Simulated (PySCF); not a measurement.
Run report: C2H5BClP, geometry relaxation

C2H5BClP, SMILES C=CB(P)Cl, computed with PBE0-D3(BJ)/def2-SVP geometry optimisation, gas phase (PySCF 2.14.0).

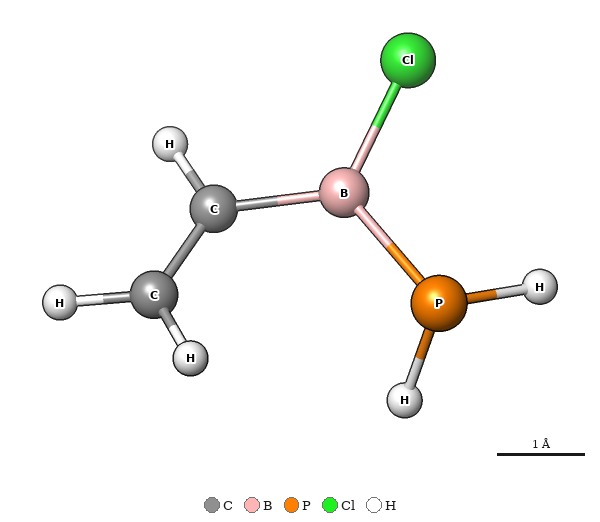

**Figure 1.** The starting structure (ball-and-stick view, seen at a tilt).

The input:
```
{"job": {"xc": "PBE0", "basis": "def2-SVP", "d3": "d3bj", "grid": 1, "shake": 0.01, "kind": "geom"}, "charge": 0, "multiplicity": 1}
C     -1.468020     0.618400     0.477950
C     -0.423220     1.001520    -0.233580
B      0.888520     0.201080    -0.259650
P      1.095710    -1.533710     0.499450
Cl     2.336410     0.959890    -0.820190
H     -1.488880    -0.256610     1.061110
H     -2.383240     1.228420     0.507190
H     -0.458220     1.937410    -0.798950
H     -0.032950    -2.116980    -0.083900
H      1.984330    -2.060340    -0.370500
```

The first line tells a small driver script what to run in PySCF; the rest is the geometry in Å.

Run as:
```bash
OMP_NUM_THREADS=1 python <driver script> task.json out
```

Log:
```
step   0  E = -904.90730271  max force = 0.028831
step   1  E = -904.91272364  max force = 0.006821
step   2  E = -904.91306596  max force = 0.002264
step   3  E = -904.91309692  max force = 0.002147
step   4  E = -904.91313387  max force = 0.000545
step   5  E = -904.91313591  max force = 0.000381
optimisation converged
```

Trajectory as extended XYZ (Å, eV, eV/Å), 6 frames, from step=0 to step=5:
```
10
Properties=species:S:1:pos:R:3:forces:R:3 step=0 energy=-24623.78193
C    -1.4680    0.6184    0.4779   -1.4182   1.4714  -0.2998
C    -0.4232    1.0015   -0.2336    0.9898   0.1763  -0.6577
B     0.8885    0.2011   -0.2596   -0.1762  -0.4289   0.3127
P     1.0957   -1.5337    0.4995   -0.9597   0.6663   1.3769
Cl    2.3364    0.9599   -0.8202    0.7745   0.5433  -0.4068
H    -1.4889   -0.2566    1.0611    0.0677  -1.4826   0.9081
H    -2.3832    1.2284    0.5072    0.0787  -0.1166   0.0565
H    -0.4582    1.9374   -0.7990   -0.1163   0.1088  -0.0077
H    -0.0330   -2.1170   -0.0839   -0.5124  -0.3224  -0.1298
H     1.9843   -2.0603   -0.3705    1.2721  -0.6156  -1.1526
10
Properties=species:S:1:pos:R:3:forces:R:3 step=1 energy=-24623.92944
C    -0.0732    1.4331    0.1852    0.0543  -0.3507   0.2123
C     1.0055    1.7876   -0.5312   -0.0584   0.0521   0.0032
B     2.3159    0.9687   -0.5527    0.2914   0.1769  -0.1525
P     2.4844   -0.7694    0.2262    0.1907  -0.2662  -0.3285
Cl    3.7838    1.7606   -1.1838   -0.3048  -0.1980   0.1333
H    -0.0904    0.5068    0.7889    0.0039   0.2663  -0.1828
H    -0.9796    2.0413    0.2278   -0.0686   0.0718  -0.0121
H     0.9638    2.7313   -1.0887    0.0227   0.0077  -0.0116
H     1.3154   -1.3700   -0.3408    0.1338   0.0713   0.0627
H     3.4297   -1.3292   -0.7070   -0.2650   0.1689   0.2759
10
Properties=species:S:1:pos:R:3:forces:R:3 step=2 energy=-24623.93875
C    -0.0874    1.4482    0.1909   -0.0103  -0.0725   0.0380
C     1.0004    1.7834   -0.5217   -0.0557  -0.0054   0.0258
B     2.3070    0.9544   -0.5495    0.1164   0.0830  -0.0714
P     2.5127   -0.7870    0.2170   -0.0026  -0.0264  -0.0425
Cl    3.7586    1.7423   -1.1892   -0.0647  -0.0495   0.0257
H    -0.1308    0.5291    0.7889    0.0287   0.0275  -0.0283
H    -0.9826    2.0785    0.2254    0.0121   0.0072  -0.0095
H     0.9734    2.7278   -1.0796    0.0271   0.0018  -0.0037
H     1.3549   -1.3995   -0.3411   -0.0057  -0.0071   0.0166
H     3.4492   -1.3165   -0.7170   -0.0453   0.0416   0.0494
10
Properties=species:S:1:pos:R:3:forces:R:3 step=3 energy=-24623.93959
C    -0.0694    1.4280    0.1868   -0.0441   0.1104  -0.0614
C     1.0048    1.7952   -0.5303    0.0090  -0.0281   0.0110
B     2.3127    0.9686   -0.5619    0.0013   0.0249   0.0007
P     2.4862   -0.7678    0.2243   -0.0077   0.0428   0.0708
Cl    3.7688    1.7375   -1.1973    0.0096  -0.0041  -0.0162
H    -0.0817    0.4993    0.7647   -0.0160  -0.0518   0.0482
H    -0.9773    2.0397    0.2401    0.0243  -0.0177   0.0028
H     0.9701    2.7450   -1.0790   -0.0133  -0.0051   0.0183
H     1.3242   -1.3712   -0.3295   -0.0283  -0.0238  -0.0166
H     3.4170   -1.3135   -0.6938    0.0651  -0.0476  -0.0575
10
Properties=species:S:1:pos:R:3:forces:R:3 step=4 energy=-24623.94060
C    -0.0792    1.4359    0.1888    0.0106  -0.0031  -0.0095
C     1.0037    1.7882   -0.5227   -0.0019   0.0280  -0.0074
B     2.3140    0.9646   -0.5605   -0.0090  -0.0099   0.0115
P     2.4995   -0.7735    0.2208    0.0005   0.0131   0.0102
Cl    3.7648    1.7385   -1.2049   -0.0181  -0.0093  -0.0032
H    -0.1088    0.5099    0.7736    0.0004  -0.0121   0.0115
H    -0.9790    2.0587    0.2329    0.0046  -0.0011  -0.0027
H     0.9731    2.7378   -1.0714    0.0006   0.0094  -0.0002
H     1.3366   -1.3835   -0.3286   -0.0017  -0.0014  -0.0003
H     3.4308   -1.3159   -0.7040    0.0140  -0.0136  -0.0099
10
Properties=species:S:1:pos:R:3:forces:R:3 step=5 energy=-24623.94066
C    -0.0786    1.4366    0.1886   -0.0113  -0.0046   0.0019
C     1.0035    1.7923   -0.5223    0.0057  -0.0177   0.0155
B     2.3110    0.9641   -0.5595    0.0106   0.0061  -0.0196
P     2.5022   -0.7738    0.2214   -0.0058  -0.0014  -0.0025
Cl    3.7599    1.7350   -1.2110    0.0019  -0.0020  -0.0062
H    -0.1088    0.5088    0.7720    0.0088   0.0085  -0.0082
H    -0.9786    2.0586    0.2336   -0.0076   0.0040   0.0030
H     0.9738    2.7434   -1.0688    0.0015  -0.0031   0.0041
H     1.3383   -1.3862   -0.3243    0.0054   0.0012   0.0053
H     3.4327   -1.3181   -0.7055   -0.0093   0.0090   0.0066
```

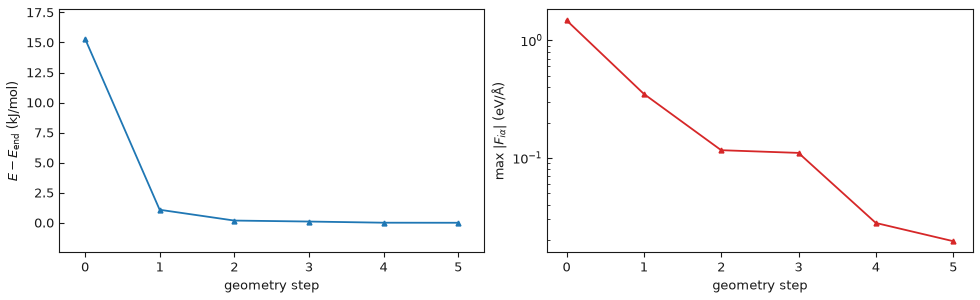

**Figure 2.** Progress of the relaxation, step by step (steps are counted from 0).

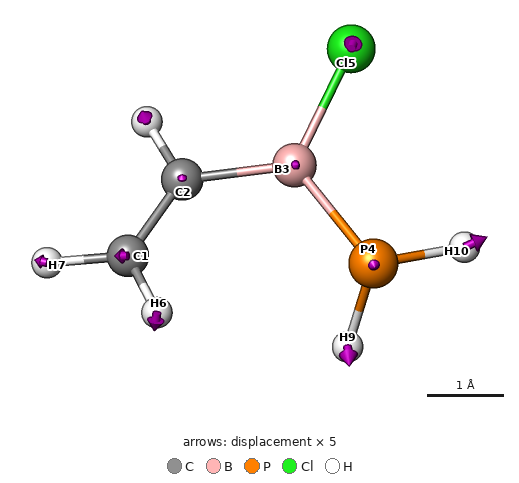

**Figure 3.** The starting structure with the displacements as pink arrows, magnified 5 times (ball-and-stick view, seen at a tilt). The two geometries are laid on each other by the best rigid fit. The largest move after the best rigid fit is that of H10, 0.068 Å. Largest moves by element: H 0.068 Å, Cl 0.063 Å, C 0.042 Å, P 0.025 Å, B 0.018 Å. Among the contacts that change: P4–H10 1.350 → 1.422 Å, C1–H6 1.052 → 1.096 Å, B3–Cl5 1.728 → 1.766 Å, P4–H9 1.398 → 1.424 Å. The energy falls by 15.3 kJ/mol in 5 geometry steps. The largest force component goes from 1.5 to 0.02 eV/Å. (Atoms are counted from 1 in the order of the input.)

Key numbers:

```tsv
quantity	value
outcome	converged
total energy	−904.913136 hartree
dipole moment	1.74 D
point group	C1
hardware	1 CPU thread, shared host
wall time	38 s
peak memory	0.43 GiB
```

Hardware used: one thread of Arm Neoverse N1. The machine was shared with other jobs.
